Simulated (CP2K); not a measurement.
**C2H6CuNSi (Cu(CNMe)(SiH3)): IPEA1-xTB**

What is the energy difference between two shapes of C2H6CuNSi (Cu(CNMe)(SiH3)) at IPEA1-xTB? 

The calculation is run with CP2K 2026.2.

5 further runs of the same task are left out: 1 that didn't finish, 4 set aside as unsound or not needed.

### 1 Starting point

C2H6CuNSi has 11 atoms, charge 0, and is taken as a singlet. SMILES: `C[N+]#[C-]->[Cu][SiH3]`. Geometry: a GFN2-xTB relaxation, a rough one for these elements and not checked as a minimum.

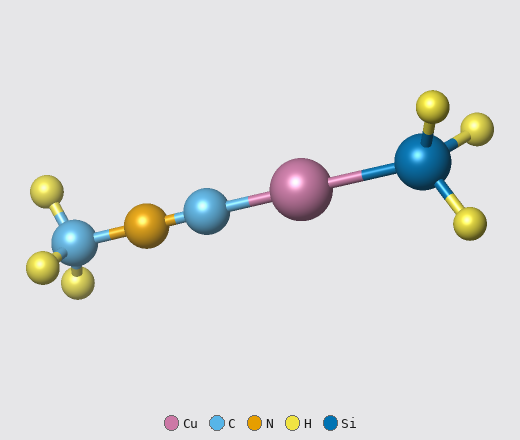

Viewed from a chosen angle; copper pink, carbon blue, nitrogen amber, hydrogen yellow, silicon blue.

### 2 A single-point energy at IPEA1-xTB

File gas.inp:

```
&GLOBAL
   PROJECT gas
   RUN_TYPE ENERGY
   PRINT_LEVEL MEDIUM
&END GLOBAL
&FORCE_EVAL
   METHOD QS
   &DFT
      CHARGE 0
      MULTIPLICITY 1
      # Quickstep
      &QS
         METHOD XTB
         EPS_DEFAULT 1.0E-10
         &XTB
            GFN_TYPE TBLITE
            &TBLITE
               METHOD IPEA1
            &END TBLITE
            CHECK_ATOMIC_CHARGES F
         &END XTB
      &END QS
      # cluster boundary conditions
      &POISSON
         PERIODIC NONE
         POISSON_SOLVER ANALYTIC
      &END POISSON
      &SCF
         SCF_GUESS ATOMIC
         EPS_SCF 1.0E-06
         MAX_SCF 150
         ADDED_MOS 4
         &DIAGONALIZATION
            ALGORITHM STANDARD
         &END DIAGONALIZATION
         &MIXING
            METHOD DIRECT_P_MIXING
            ALPHA 0.4
         &END MIXING
         &SMEAR ON
            METHOD FERMI_DIRAC
            ELECTRONIC_TEMPERATURE [K] 300
         &END SMEAR
      &END SCF
      # extra output
      &PRINT
         &MOMENTS
            PERIODIC F
            REFERENCE COM
            MAX_MOMENT 1
         &END MOMENTS
         &MO ON
            ENERGIES T
            OCCUPATION_NUMBERS T
            NDIGITS 6
            &EACH
               QS_SCF 0
            &END EACH
            ADD_LAST NUMERIC
         &END MO
         &HIRSHFELD OFF
         &END HIRSHFELD
      &END PRINT
   &END DFT
   &SUBSYS
      # box in angstrom
      &CELL
         ABC [angstrom] 10.3 10.2 15.8
         PERIODIC NONE
      &END CELL
      &COORD
         Cu     5.035295     5.246365     7.059415
         C      5.032275     5.248585     8.879115
         N      5.021185     5.241675    10.043435
         C      5.017285     5.236145    11.429625
         H      5.300445     6.224355    11.797245
         H      5.730875     4.493585    11.792365
         H      4.017045     4.986275    11.788845
         Si     5.028785     5.241245     4.721095
         H      6.282955     5.588225     4.002755
         H      4.095905     6.152885     4.006735
         H      4.701015     3.975645     4.013265
      &END COORD
   &END SUBSYS
&END FORCE_EVAL
```

The run is started by

```
$ OMP_NUM_THREADS=1 cp2k.psmp -i gas.inp > gas.out 2>&1
```

Output, cut to the lines that bear on the results:

```text
CP2K| version string:                                       CP2K version 2026.2
[...]
 GLOBAL| Method name                                                        CP2K
[...]
 GLOBAL| Run type                                                         ENERGY
[...]
                             - Atoms:                                         11
[...]
                             - Spherical basis functions:                     45
[...]
 Number of electrons:                                                         34
[...]
  *** SCF run converged in    15 steps ***
[...]
  Fermi energy:                                                -0.30453520175470
[...]
 TB_DIPOLE| Moment [Debye]         -0.00575707      -0.00144849       9.05978209
 TB_DIPOLE| Derivative [a.u.]       0.00000000       0.00000000       0.00000000
[...]
 ENERGY| Total FORCE_EVAL ( QS ) energy [hartree]            -18.399807925085085
[...]
```

Run time: 0.28 s. Hardware: 1 thread of Arm Neoverse V1, shared host.

### 3 The distorted shape

File calc.inp:

```
&GLOBAL
  PROJECT calc
  RUN_TYPE ENERGY
  PRINT_LEVEL MEDIUM
&END GLOBAL

&FORCE_EVAL
  METHOD Quickstep
  &DFT
    &QS
      METHOD XTB
      EPS_DEFAULT 1.0E-10
      &XTB
        GFN_TYPE TBLITE
        &TBLITE
          METHOD IPEA1
        &END TBLITE
        CHECK_ATOMIC_CHARGES F
      &END XTB
    &END QS
    &POISSON
      PERIODIC NONE
      POISSON_SOLVER ANALYTIC
    &END POISSON
    &SCF
      SCF_GUESS ATOMIC
      EPS_SCF 1.0E-06
      MAX_SCF 150
      ADDED_MOS 4
      &DIAGONALIZATION
        ALGORITHM STANDARD
      &END DIAGONALIZATION
      &MIXING
        METHOD DIRECT_P_MIXING
        ALPHA 0.4
      &END MIXING
      &SMEAR ON
        METHOD FERMI_DIRAC
        ELECTRONIC_TEMPERATURE [K] 300
      &END SMEAR
    &END SCF
    &PRINT
      &MOMENTS
        PERIODIC F
        REFERENCE COM
        MAX_MOMENT 1
      &END MOMENTS
      &MO ON
        ENERGIES T
        OCCUPATION_NUMBERS T
        NDIGITS 6
        &EACH
          QS_SCF 0
        &END EACH
        ADD_LAST NUMERIC
      &END MO
      &HIRSHFELD OFF
      &END HIRSHFELD
    &END PRINT
  &END DFT
  &SUBSYS
    &CELL
      ABC 10.2 10.2 15.9
      PERIODIC NONE
    &END CELL
    &COORD
      Cu     5.016158     5.234606     7.108251
      C      4.941496     5.164370     8.882316
      N      4.953428     5.174402    10.131760
      C      4.946655     5.293512    11.473616
      H      5.224547     6.215897    11.788008
      H      5.679126     4.564829    11.886314
      H      3.986548     5.017726    11.858098
      Si     5.020487     5.312506     4.829980
      H      6.213452     5.683904     4.032218
      H      4.143546     6.211348     4.033883
      H      4.557678     3.984103     4.013687
    &END COORD
  &END SUBSYS
&END FORCE_EVAL
```

The run is started by

```
$ OMP_NUM_THREADS=1 cp2k.psmp -i calc.inp > calc.out 2>&1
```

Output, cut to the lines that bear on the results:

```text
CP2K| version string:                                       CP2K version 2026.2
[...]
 GLOBAL| Method name                                                        CP2K
[...]
 GLOBAL| Run type                                                         ENERGY
[...]
                             - Atoms:                                         11
[...]
                             - Spherical basis functions:                     45
[...]
 Number of electrons:                                                         34
[...]
  *** SCF run converged in    16 steps ***
[...]
  Fermi energy:                                                -0.31749698055814
[...]
 TB_DIPOLE| Moment [Debye]          0.02115564       0.07659111       8.72982150
 TB_DIPOLE| Derivative [a.u.]       0.00000000       0.00000000       0.00000000
[...]
 ENERGY| Total FORCE_EVAL ( QS ) energy [hartree]            -18.365568146451562
[...]
```

Run time: 0.28 s. Hardware: 1 thread of Arm Neoverse V1, shared host.

### 4 Outcome

At IPEA1-xTB:

| quantity | value |
| --- | --- |
| first shape: total energy | -18.39981 Eh |
| first shape: dipole moment (from atomic charges alone) | 9.06 D |
| first shape: HOMO energy | -10.38 eV |
| first shape: LUMO energy | -7.41 eV |
| first shape: HOMO–LUMO gap | 2.97 eV |
| distorted shape: total energy | -18.36557 Eh |
| distorted shape: dipole moment (from atomic charges alone) | 8.73 D |
| distorted shape: HOMO energy | -10.48 eV |
| distorted shape: LUMO energy | -7.75 eV |
| distorted shape: HOMO–LUMO gap | 2.72 eV |
| energy change with the atoms displaced | 0.932 eV |

With the atoms displaced the energy rises by 0.93 eV (89.9 kJ/mol). The first shape isn't relaxed at this level, so the change isn't measured from a minimum. The dipole (first shape) comes from point charges on the atoms alone, without atomic dipoles, so it is partial. The dipole (distorted shape) comes from point charges on the atoms alone, without atomic dipoles, so it is partial.
